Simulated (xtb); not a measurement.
**BNH5Br (SMILES [NH3+][BH2-]Br): GFN-FF**

What is the energy change on altering one bond length of BNH5Br at GFN-FF? 

The results are computed with xtb 6.7.1.

6 further runs of the same task are left out: 6 set aside as unsound or not needed.

## Step 1: Starting point

BNH5Br: 8 atoms, total charge 0, spin state singlet. SMILES: `[NH3+][BH2-]Br`. The coordinates come from a GFN2-xTB relaxation.

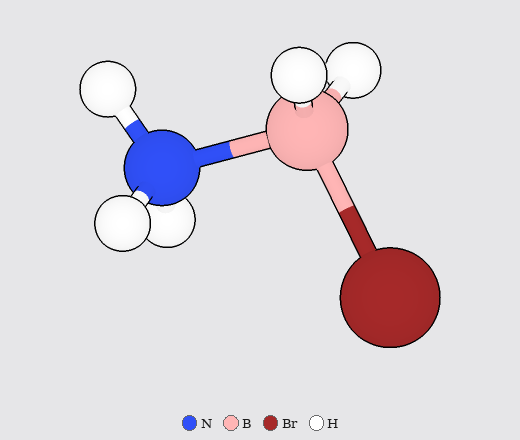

The structure, seen from a chosen angle (nitrogen blue, boron pink, bromine red, hydrogen white).

## Step 2: Energy and gradient at GFN-FF

The input, .CHRG:

```
0
```

The input, .UHF:

```
0
```

The input, mol.xyz:

```xyz
8

N     -0.259310     0.151690    -0.791980
B      0.451540    -0.178670     0.655680
Br    -1.057520     0.008760     1.934430
H     -1.018280    -0.512260    -0.939330
H      0.411500     0.089380    -1.553350
H     -0.656150     1.089520    -0.751960
H      0.846100    -1.295700     0.608010
H      1.282120     0.647280     0.838490
```

Launch:

```console
$ xtb mol.xyz --gfnff --grad > mol.out 2> xtb.err
```

Log, shortened:

```text
* xtb version 6.7.1
[...]
         ::                     SUMMARY                     ::
         :::::::::::::::::::::::::::::::::::::::::::::::::::::
         :: total energy              -0.859063392019 Eh    ::
         :: gradient norm              0.051535872994 Eh/a0 ::
         ::.................................................::
         :: bond energy               -0.881958578746 Eh    ::
         :: angle energy               0.004187141878 Eh    ::
         :: torsion energy             0.000002541309 Eh    ::
         :: repulsion energy           0.039380600734 Eh    ::
         :: electrostat energy        -0.017634557045 Eh    ::
         :: dispersion energy         -0.002766537449 Eh    ::
         :: HB energy                 -0.000000027217 Eh    ::
         :: XB energy                  0.000000000000 Eh    ::
         :: bonded atm energy         -0.000273975483 Eh    ::
         :: external energy            0.000000000000 Eh    ::
         :: add. restraining           0.000000000000 Eh    ::
         :: total charge               0.000000000000 e     ::
[...]
molecular dipole:
                 x           y           z       tot (Debye)
 q only:        0.256       0.009      -0.560       1.566
           -------------------------------------------------
          | TOTAL ENERGY               -0.859063392019 Eh   |
          | GRADIENT NORM               0.051535872994 Eh/α |
           -------------------------------------------------
########################################################################
[WARNING] Runtime exception occurred
-1- gfnff_setup: Could not read topology file.
########################################################################
[...]
```

Standard error:

```text
normal termination of xtb
```

Run time: 0.022 s. Hardware: 1 thread of Intel Xeon Platinum 8488C (Sapphire Rapids), shared host.

## Step 3: The distorted shape, same level

.CHRG is that of step 2.

.UHF is that of step 2.

The input, in.coord:

```
$coord angs
    -0.0316470     0.3508500    -0.7477800  N
     0.6792030     0.0204900     0.6998800  B
    -0.8298570     0.2079200     1.9786300  Br
    -1.0182800    -0.5122600    -0.9393300  H
     0.6391630     0.2885400    -1.5091500  H
    -0.4284870     1.2886800    -0.7077600  H
     1.0737630    -1.0965400     0.6522100  H
     1.5097830     0.8464400     0.8826900  H
$end
```

Launch:

```console
$ xtb in.coord --grad --gff > run.log
```

Log, shortened:

```text
* xtb version 6.7.1
[...]
         ::                     SUMMARY                     ::
         :::::::::::::::::::::::::::::::::::::::::::::::::::::
         :: total energy              -0.813919315810 Eh    ::
         :: gradient norm              0.202650948012 Eh/a0 ::
         ::.................................................::
         :: bond energy               -0.827699079556 Eh    ::
         :: angle energy               0.003687597923 Eh    ::
         :: torsion energy             0.000002229459 Eh    ::
         :: repulsion energy           0.030466648779 Eh    ::
         :: electrostat energy        -0.017404401904 Eh    ::
         :: dispersion energy         -0.002802967634 Eh    ::
         :: HB energy                 -0.000000013725 Eh    ::
         :: XB energy                  0.000000000000 Eh    ::
         :: bonded atm energy         -0.000169329150 Eh    ::
         :: external energy            0.000000000000 Eh    ::
         :: add. restraining           0.000000000000 Eh    ::
         :: total charge               0.000000000000 e     ::
[...]
molecular dipole:
                 x           y           z       tot (Debye)
 q only:        0.282       0.025      -0.515       1.493
           -------------------------------------------------
          | TOTAL ENERGY               -0.813919315810 Eh   |
          | GRADIENT NORM               0.202650948012 Eh/α |
           -------------------------------------------------
########################################################################
[WARNING] Runtime exception occurred
-1- gfnff_setup: Could not read topology file.
########################################################################
[...]
```

Standard error:

```text
normal termination of xtb
```

Run time: 0.026 s. Hardware: 1 thread of Intel Xeon Platinum 8488C (Sapphire Rapids), shared host.

## Step 4: Outcome

Level: GFN-FF.

```
                                                         quantity         value
                      first shape: steric energy (arbitrary zero)   -0.85906 Eh
                 first shape: dipole moment (from atomic charges)        1.57 D
                                   first shape: dispersion energy  -7.26 kJ/mol
                            first shape: largest force on an atom    1.857 eV/Å
                  distorted shape: steric energy (arbitrary zero)   -0.81392 Eh
             distorted shape: dipole moment (from atomic charges)        1.49 D
                               distorted shape: dispersion energy  -7.36 kJ/mol
                        distorted shape: largest force on an atom    7.358 eV/Å
energy change with the N1–H4 bond stretched from 1.019 to 1.325 Å      1.228 eV
```

What this shows: With the N1–H4 bond stretched from 1.019 to 1.325 Å the energy rises by 1.23 eV (119 kJ/mol). The first shape isn't relaxed at this level, so the change isn't measured from a minimum. The largest force (first shape) is 1.86 eV/Å: the shape isn't a stationary point for this species at this level.
